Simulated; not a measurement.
A series of calculations on H2S3O

**1. Relaxation**

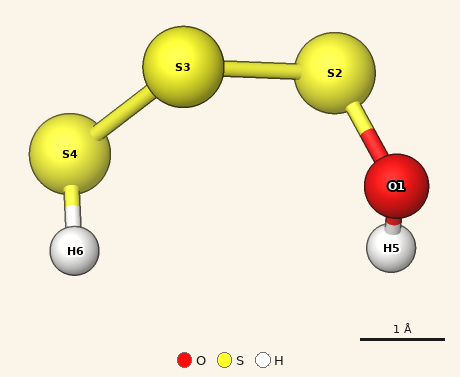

This is the input geometry for a relaxation of H2S3O. A ball-and-stick model, seen face on.

The run was meant to prepare an end point of a later path (torsion) calculation, from a guessed geometry; whether the relaxed structure still is that end point isn't judged here.

Level of theory: RKS r2SCAN/def2-SVP.

The input:
```yaml
crystal:
  periodic: [false, false, false]
  atoms:
    - { symbol: O, position_ang: [0.00874, 1.60192, -1.03125] }
    - { symbol: S, position_ang: [0.40265, 1.40494, 0.56591] }
    - { symbol: S, position_ang: [1.23444, -0.41776, 0.70401] }
    - { symbol: S, position_ang: [-0.26566, -1.80672, 1.10128] }
    - { symbol: H, position_ang: [-0.9273, 1.42471, -1.18034] }
    - { symbol: H, position_ang: [-0.45286, -2.2071, -0.1596] }
basis:
  gaussian: { orbitals: def2-SVP }
hamiltonian:
  xc: r2scan
relax:
  f_tol: 0.015
  max_steps: 40
output:
  orbitals: {}
```

Run as
```bash
dft run input.yaml --threads 1 --pin off --max-ram 2048MiB --backend cpu --events-out ev --progress --plain --runs-dir out
```

Question: What does the optimiser find from here?

Answer: After 9 accepted moves (10 points after the start) the energy has fallen by 1.11 kcal/mol. Largest force component: 0.74 eV/Å at the start, 0.0044 eV/Å at the end. The line search rejected the trial step at point 6 of the run, counted from 0. H5 moves most after the best rigid fit: 0.087 Å. Largest moves by element: H 0.087 Å, S 0.042 Å, O 0.042 Å. Near-neighbour distances that change, for instance: S3–S4 2.083 → 2.122 Å, O1–S2 1.657 → 1.682 Å, S2–S3 2.008 → 2.032 Å, S4–H6 1.336 → 1.355 Å. Bond angles that change, for instance: S2–O1–H5 111.0° → 106.3°.

Step by step:

```csv
step,"E − E(0), kcal/mol","largest force component, eV/Å",note
0,0.00,0.7401,
1,-0.32,0.9164,
2,-0.38,1.4821,
3,-0.91,0.3634,
4,-0.97,0.5025,
5,-1.02,0.0804,
6,-0.95,0.1759,rejected
7,-1.10,0.0926,
8,-1.11,0.0252,
9,-1.11,0.0177,
10,-1.11,0.0044,
```

The structure at the end:

```xyz
6

O     0.0015    1.6291   -1.0619
S     0.4269    1.4374    0.5545
S     1.2519   -0.4103    0.7356
S    -0.2897   -1.8222    1.1006
H    -0.9264    1.3504   -1.1351
H    -0.4643   -2.1843   -0.1937
```

After the run, drawn alike:

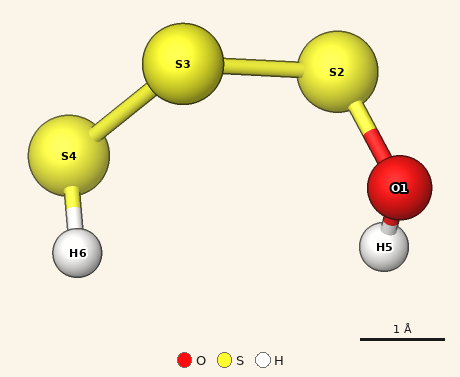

**2. Relaxation**

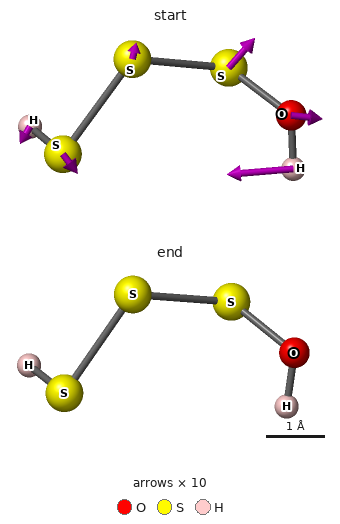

The structure of H₂S₃O before (top) and after (bottom) a relaxation, at one scale. The purple arrows give the displacements, 10 times their true length.

Style: ball-and-stick. Shown face on.

The run was meant to prepare an end point of a later path (torsion) calculation, from a guessed geometry; whether the relaxed structure still is that end point isn't judged here.

Level of theory: RKS r2SCAN/def2-SVP. Settings: no spin polarisation; force threshold 0.015 eV/Å; at most 40 steps.

**Describe what moved and what it gained.**

Over 7 geometry steps the energy falls by 1.21 kcal/mol. Largest force component: 0.66 eV/Å at the start, 0.014 eV/Å at the end. The largest move after the best rigid fit is that of an H atom, 0.12 Å. By element the largest moves are H 0.12 Å, S 0.07 Å, O 0.06 Å. Among the contacts that change: S–S 2.083 → 2.123 Å, S–S 2.008 → 2.034 Å, O–S 1.657 → 1.679 Å, H–S 1.336 → 1.356 Å. Bond angles that change, for instance: S–O–H 111.0° → 106.6°. The run took 65 s on 1 thread of Intel(R) Xeon(R) Processor @ 2.50GHz (Skylake/Cascade Lake) (shared host), peak memory 0.16 GiB.

**3. Path**

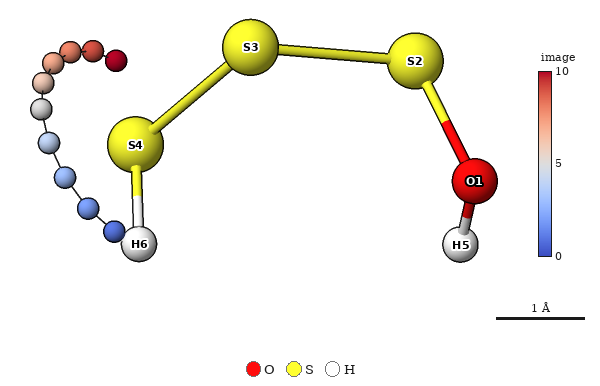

NEB run on H₂S₃O. Images are numbered from 0 (start) to 10 (end). The start is drawn whole; smaller spheres mark the moving atoms (H) in the later images, joined by lines and coloured by the number of the image. Style: ball-and-stick. Shown at a tilt.

All numbers below come from RKS r2SCAN/def2-SVP.

Input file:
```yaml
crystal:
  periodic: [false, false, false]
  atoms:
    - { symbol: O, position_ang: [0.000901, 1.629489, -1.061277] }
    - { symbol: S, position_ang: [0.426981, 1.437198, 0.554959] }
    - { symbol: S, position_ang: [1.252201, -0.41045, 0.734895] }
    - { symbol: S, position_ang: [-0.289004, -1.822688, 1.100016] }
    - { symbol: H, position_ang: [-0.926994, 1.350723, -1.134133] }
    - { symbol: H, position_ang: [-0.464075, -2.184282, -0.19445] }
basis:
  gaussian: { orbitals: def2-SVP }
hamiltonian:
  xc: r2scan
neb:
  order_check: false
  images: 9
  f_tol: 0.05
  max_iterations: 26
  initial_path: idpp
  final_atoms:
    - { symbol: O, position_ang: [0.07205773, 1.94004107, -0.9216158] }
    - { symbol: S, position_ang: [0.10093074, 1.28131319, 0.62266636] }
    - { symbol: S, position_ang: [1.18453382, -0.43586218, 0.51151051] }
    - { symbol: S, position_ang: [-0.11080697, -2.02316466, -0.0454444] }
    - { symbol: H, position_ang: [-0.7023366, 1.56161177, -1.37026008] }
    - { symbol: H, position_ang: [-0.54436872, -2.3239492, 1.20315341] }
```

Run as
```bash
dft run input.yaml --threads 1 --pin off --max-ram 2048MiB --backend cpu --events-out ev --progress --plain --runs-dir out
```

**Describe the path and its energy.**

The motion is a rotation about the S3–S4 bond by about 180°. No bond forms or breaks between the ends. Among the angles between lasting bonds that change up to the highest image: S3–S4–H6 96.1° → 92.0°, S2–S3–S4 109.0° → 104.9°. The energy climbs by 21.2 kJ/mol to image 5 and then falls by 22.0 kJ/mol, so the end point sits at −0.9 kJ/mol. The band is converged. At the top, the vibrational analysis gives one imaginary mode (224i cm⁻¹), as a transition state must have.
